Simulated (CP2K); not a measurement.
# C3H2O2 (SMILES C#COC=O), run twice

Aim: a single-point energy of C3H2O2 at MNDOD.

The results are computed with CP2K 2026.2.

2 further runs of the same task are left out: 1 that didn't finish, 1 set aside as unsound or not needed.

**1. The system as given**

C3H2O2 has 7 atoms, charge 0, and is taken as a singlet. As SMILES, `C#COC=O`. The shape is that of a GFN2-xTB optimisation. This is one conformer, not always the lowest.

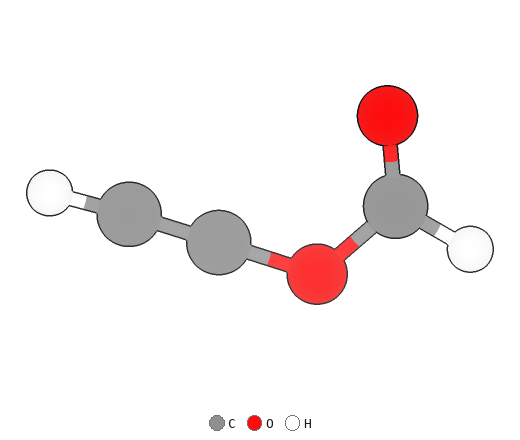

Viewed from a chosen angle; carbon grey, oxygen red, hydrogen white.

**2. First attempt**

The input, molecule.xyz:

```xyz
7

C     -1.102750    -0.021710     1.585130
C     -0.150860     0.053940     0.864920
O      0.900530     0.135810     0.080250
C      0.758200     0.001390    -1.244200
O     -0.254190    -0.192370    -1.839040
H     -1.909250    -0.079880     2.250220
H     -0.100860     0.053940     0.864920
```

The input, mol.inp:

```
&GLOBAL
  PROJECT mol
  RUN_TYPE ENERGY
  PRINT_LEVEL MEDIUM
&END GLOBAL

&FORCE_EVAL
  METHOD Quickstep
  &DFT
    &QS
      METHOD MNDOD
      EPS_DEFAULT 1.0E-10
      &SE
        &COULOMB
          CUTOFF [angstrom] 50
          RC_RANGE [angstrom] 0
        &END COULOMB
        &EXCHANGE
          CUTOFF [angstrom] 50
          RC_RANGE [angstrom] 0
        &END EXCHANGE
      &END SE
    &END QS
    &POISSON
      PERIODIC NONE
      POISSON_SOLVER ANALYTIC
    &END POISSON
    # SCF settings
    &SCF
      SCF_GUESS ATOMIC
      EPS_SCF 1.0E-06
      MAX_SCF 26
      &OT
        MINIMIZER DIIS
        PRECONDITIONER FULL_SINGLE_INVERSE
      &END OT
      &OUTER_SCF
        EPS_SCF 1.0E-06
        MAX_SCF 2
      &END OUTER_SCF
    &END SCF
    &PRINT
      &MOMENTS
        PERIODIC F
        REFERENCE COM
        MAX_MOMENT 1
      &END MOMENTS
      &MO_CUBES
        NLUMO 1
        NHOMO -1
        WRITE_CUBE F
      &END MO_CUBES
      &HIRSHFELD OFF
      &END HIRSHFELD
    &END PRINT
  &END DFT
  # structure
  &SUBSYS
    # box in angstrom
    &CELL
      ABC 14.8 12.3 16.1
      PERIODIC NONE
    &END CELL
    &TOPOLOGY
      COORD_FILE_NAME molecule.xyz
      COORD_FILE_FORMAT XYZ
      &CENTER_COORDINATES
      &END CENTER_COORDINATES
    &END TOPOLOGY
  &END SUBSYS
&END FORCE_EVAL
```

On the command line:

```
$ OMP_NUM_THREADS=1 cp2k.psmp -i mol.inp > mol.out 2>&1
```

Log:

```text
CP2K| version string:                                       CP2K version 2026.2
[...]
 GLOBAL| Method name                                                        CP2K
[...]
 GLOBAL| Run type                                                         ENERGY
[...]
                             - Atoms:                                          7
[...]
                             - Spherical basis functions:                     22
[...]
 *** WARNING in particle_methods.F:720 :: The distance between the atoms 2 ***
 *** and 7 is only 0.050 angstrom and thus smaller than the threshold of   ***
 *** 0.500 angstrom                                                        ***
[...]
 Number of electrons:                                                         26
[...]
     1 OT DIIS     0.80E-01    0.0     0.35703776       -29.1682226904 -2.92E+01
[...]
    24 OT DIIS     0.80E-01    0.0     0.00000093       -35.4528727791 -9.11E-11
  *** SCF run converged in    24 steps ***
  Core-core repulsion energy [eV]:                           1926.40999364422896
  Core Hamiltonian energy [eV]:                             -1713.37636406703359
  Two-electron integral energy [eV]:                        -2355.51071917387571
  Electronic energy [eV]:                                   -2891.13172365397168
  Total energy [eV]:                                         -964.72173000974249
  Atomic reference energy [eV]:                              1052.96701327869050
  Heat of formation [kcal/mol]:                              2034.98473699451142
[...]
 SE_DIPOLE| Moment [Debye]          0.95264033      -0.06913805      -2.60346402
 SE_DIPOLE| Derivative [a.u.]       0.00000000       0.00000000       0.00000000
 *** WARNING in qs_scf_post_se.F:140 :: Printing of MO cube files not ***
 *** implemented for Semi-Empirical method.                           ***
 ENERGY| Total FORCE_EVAL ( QS ) energy [hartree]            -35.452872779099877
[...]
```

Run time: 0.97 s. Hardware: 1 thread of Arm Neoverse N1, shared host; peak memory 0.14 GiB.

**3. What went wrong**

The run finished; that doesn't make the result usable.

The fault: two atoms lie on top of or far too near each other. As the program read them, the closest atoms are 0.05 Å apart, against 1.05 Å in the sound input.

**4. Second attempt**

Changes to molecule.xyz since step 2:

```diff
@@ -8,2 +8,2 @@
 H     -1.909250    -0.079880     2.250220
-H     -0.100860     0.053940     0.864920
+H      1.758320     0.102830    -1.697290
```

The input, molecule.inp:

```
&GLOBAL
  PROJECT_NAME molecule
  RUN_TYPE ENERGY
  PRINT_LEVEL MEDIUM
&END GLOBAL
&FORCE_EVAL
  METHOD Quickstep
  &DFT
    &QS
      METHOD MNDOD
      EPS_DEFAULT 1.0E-10
      &SE
        &COULOMB
          CUTOFF [angstrom] 50
          RC_RANGE [angstrom] 0
        &END COULOMB
        &EXCHANGE
          CUTOFF [angstrom] 50
          RC_RANGE [angstrom] 0
        &END EXCHANGE
      &END SE
    &END QS
    &POISSON
      PERIODIC NONE
      POISSON_SOLVER ANALYTIC
    &END POISSON
    &SCF
      SCF_GUESS ATOMIC
      EPS_SCF 1.0E-06
      MAX_SCF 50
      &OT
        MINIMIZER DIIS
        PRECONDITIONER FULL_SINGLE_INVERSE
        LINESEARCH GOLD
      &END OT
      &OUTER_SCF
        EPS_SCF 1.0E-06
        MAX_SCF 8
      &END OUTER_SCF
    &END SCF
    &PRINT
      &MOMENTS
        PERIODIC F
        REFERENCE COM
        MAX_MOMENT 1
      &END MOMENTS
      &MO_CUBES
        NLUMO 1
        NHOMO -1
        WRITE_CUBE F
      &END MO_CUBES
      &HIRSHFELD OFF
      &END HIRSHFELD
    &END PRINT
  &END DFT
  &SUBSYS
    &CELL
      ABC 15.7 12.3 16.1
      PERIODIC NONE
    &END CELL
    &TOPOLOGY
      COORD_FILE_NAME molecule.xyz
      COORD_FILE_FORMAT XYZ
      &CENTER_COORDINATES
      &END CENTER_COORDINATES
    &END TOPOLOGY
  &END SUBSYS
&END FORCE_EVAL
```

On the command line:

```
$ OMP_NUM_THREADS=1 cp2k.psmp -i molecule.inp > molecule.out 2>&1
```

Log:

```text
CP2K| version string:                                       CP2K version 2026.2
[...]
 GLOBAL| Method name                                                        CP2K
[...]
 GLOBAL| Run type                                                         ENERGY
[...]
                             - Atoms:                                          7
[...]
                             - Spherical basis functions:                     22
[...]
 Number of electrons:                                                         26
[...]
     1 OT DIIS     0.80E-01    0.0     0.35590950       -32.3840347615 -3.24E+01
[...]
    15 OT DIIS     0.80E-01    0.0     0.00000063       -38.7104265591 -2.14E-10
  *** SCF run converged in    15 steps ***
  Core-core repulsion energy [eV]:                           1787.19545724068894
  Core Hamiltonian energy [eV]:                             -1709.17779979439297
  Two-electron integral energy [eV]:                        -2262.76386759197294
  Electronic energy [eV]:                                   -2840.55973359037944
  Total energy [eV]:                                        -1053.36427634969050
  Atomic reference energy [eV]:                              1052.96701327869050
  Heat of formation [kcal/mol]:                                -9.16110477647443
[...]
 SE_DIPOLE| Moment [Debye]         -0.94242740      -0.19187479      -0.71542499
 SE_DIPOLE| Derivative [a.u.]       0.00000000       0.00000000       0.00000000
 *** WARNING in qs_scf_post_se.F:140 :: Printing of MO cube files not ***
 *** implemented for Semi-Empirical method.                           ***
 ENERGY| Total FORCE_EVAL ( QS ) energy [hartree]            -38.710426559062832
[...]
```

Run time: 1.1 s. Hardware: 1 thread of Arm Neoverse N1, shared host; peak memory 0.14 GiB.

**5. Summary of results**

At MNDOD:

```
         quantity          value
     total energy   -38.71043 Eh
    dipole moment         1.20 D
heat of formation  -9.2 kcal/mol
```

The first attempt's energy was +88.643 eV off this one.
